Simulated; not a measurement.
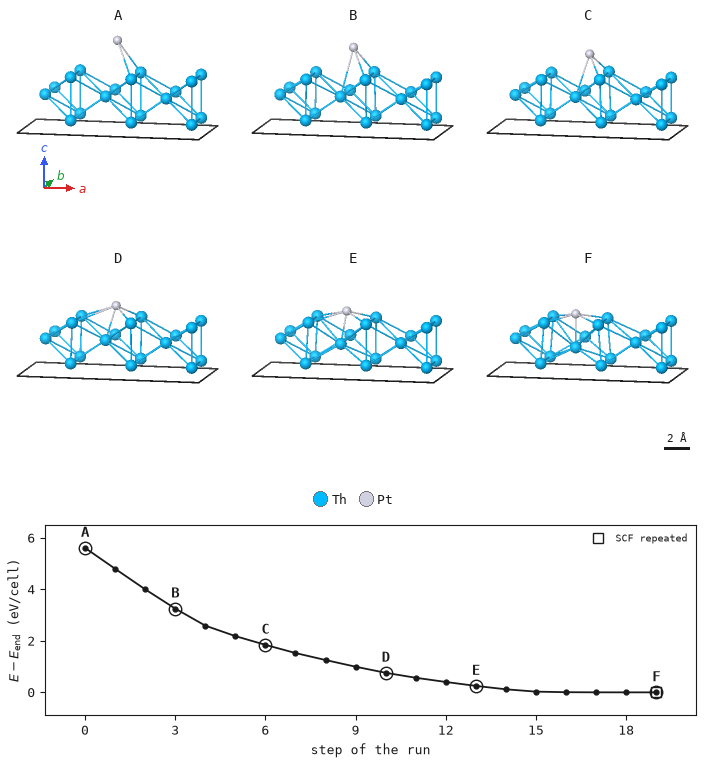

Frames of a constrained relaxation of a slab of composition Th₁₈Pt, marked on the history of the run. The picture is a ball-and-stick view of the cell of the calculation, outlined in the plane, without the vacuum (origin shifted), seen slightly off an axis.

It is Pt on Th(110), set down by a guess. The run was meant to prepare an end point of a later path (adatom hop) calculation, from a guessed geometry; whether the relaxed structure still is that end point isn't judged here. 6 atoms are held fixed.

Level of theory: DFT PBEsol, scalar-relativistic, plane waves, PAW. Settings: plane-wave cutoff 420 eV; k-point mesh 1 × 3 × 1; occupations fermi dirac; smearing width 0.15 eV; no spin polarisation; atoms relaxed in a fixed cell; force threshold 0.03 eV/Å; at most 60 steps.

Question: What happens along the run?

Answer: The atom that moves furthest is the Pt atom (2.68 Å at 22° to the normal (−c side)). Largest moves by element: Pt 2.68 Å, Th 0.66 Å. The lattice vectors keep their values. Near-neighbour distances that change, for instance: Pt–Th 4.990 → 2.919 Å, Pt–Th 4.717 → 2.791 Å, Pt–Th 4.603 → 2.919 Å, Pt–Th 4.002 → 2.919 Å. New near contacts form, among them: Pt–Th (4.60 → 2.92 Å), Pt–Th (4.72 → 2.79 Å), Pt–Th (4.99 → 2.92 Å). Bond angles that change, for instance: Th–Pt–Th 56.7° → 73.1°. After 18 accepted moves (19 points after the start) the energy has fallen by 5.614 eV per cell of the calculation. The largest force component left free by the constraints goes from 2.5 to 0.01 eV/Å. 1 step only repeated the SCF at the same geometry. From step 0 to 3: the Pt atom moves most (0.58 Å), energy −2.358 eV per cell of the calculation. From step 3 to 6: the Pt atom moves most (0.56 Å), energy −1.409 eV per cell of the calculation. From step 6 to 10: the Pt atom moves most (0.76 Å), energy −1.087 eV per cell of the calculation. From step 10 to 13: the Pt atom moves most (0.58 Å), energy −0.509 eV per cell of the calculation. From step 13 to 19: the Pt atom moves most (0.54 Å), energy −0.251 eV per cell of the calculation.

| step | E − E(0), meV/atom | largest force component, eV/Å | note |
| --- | --- | --- | --- |
| 0 | 0.00 | 2.5191 |  |
| 1 | -42.72 | 2.8244 |  |
| 2 | -84.77 | 3.0140 |  |
| 3 | -124.12 | 2.9540 |  |
| 4 | -159.02 | 2.3473 |  |
| 5 | -180.42 | 1.0420 |  |
| 6 | -198.27 | 0.8812 |  |
| 7 | -215.06 | 0.9904 |  |
| 8 | -229.34 | 0.9820 |  |
| 9 | -243.01 | 1.0284 |  |
| 10 | -255.47 | 0.8680 |  |
| 11 | -265.62 | 0.5636 |  |
| 12 | -274.22 | 0.3970 |  |
| 13 | -282.26 | 0.3769 |  |
| 14 | -289.21 | 0.2536 |  |
| 15 | -293.99 | 0.1334 |  |
| 16 | -295.14 | 0.0885 |  |
| 17 | -295.41 | 0.0704 |  |
| 18 | -295.45 | 0.0098 |  |
| 19 | -295.45 | 0.0103 | same geometry, SCF repeated |

Limits of the set-up: the periodic images lie only 7.2 Å apart, so the values are limited by the cell's size.

Timing: the PBEsol relaxation behind this (19 atoms in its input) took 6.1 min of wall time on 4 threads of Intel Xeon Platinum 8259CL (Skylake/Cascade Lake), with a peak memory of 2.8 GiB. Launch command: `dft run input.yaml --threads 4 --pin off --max-ram 10240MiB --backend cpu --events-out ev --progress --plain --runs-dir out`. The host was shared, and the program was a development build.
